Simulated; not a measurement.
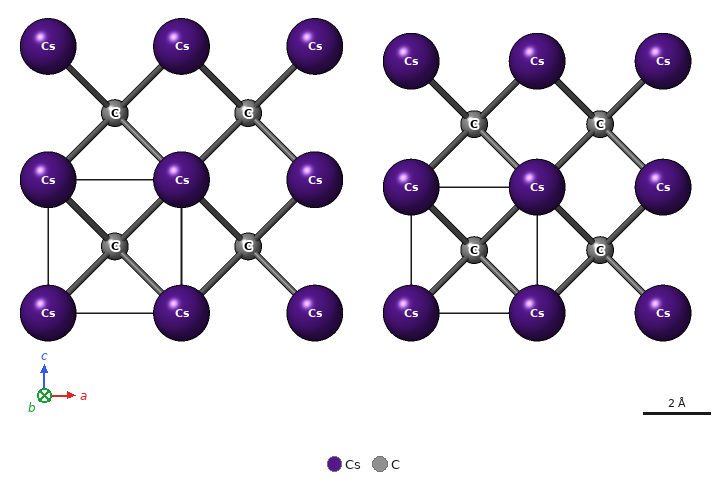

Two geometries of solid CsC (built on the caesium chloride_221 type) (coarse preliminary run), drawn at one scale. One is the start of a relaxation, the other its converged end. The picture is a ball-and-stick view of the cell of the calculation, repeated 2 × 1 × 2 with one cell outlined, seen along the b axis.

Method: DFT r2SCAN, scalar-relativistic, plane waves, PAW. (plane-wave cutoff 500 eV; k-point mesh 4 × 4 × 4; occupations gaussian; smearing width 0.1 eV; collinear spin; cell and atoms relaxed; force threshold 0.04 eV/Å; at most 70 steps)

**Which geometry has the lower energy?**

The left one is the relaxed one. Case: caesium chloride type (Pm-3m, No. 221). The energy falls by 0.120 eV per cell of the calculation in 2 accepted moves (3 points after the start). All forces vanish by symmetry, so only the cell relaxes. Pressure: 4.23 GPa at the start and 0.18 GPa at the end. At 1 point the geometry stayed and the basis and grid were re-selected for the new cell (energy shift of 0.8 meV per cell of the calculation at most each time). The atoms keep their places relative to the cell (all moves are under 0.005 Å). The volume changes by +18.6 %, with a = b = c 3.790 → 4.012 Å (+5.9 %). Some distances before and after: C–Cs 3.282 → 3.475 Å. The space group stays Pm-3m (No. 221). Cost: 18 s on 1 thread of Arm Neoverse V2 (shared host), peak memory 0.41 GiB.
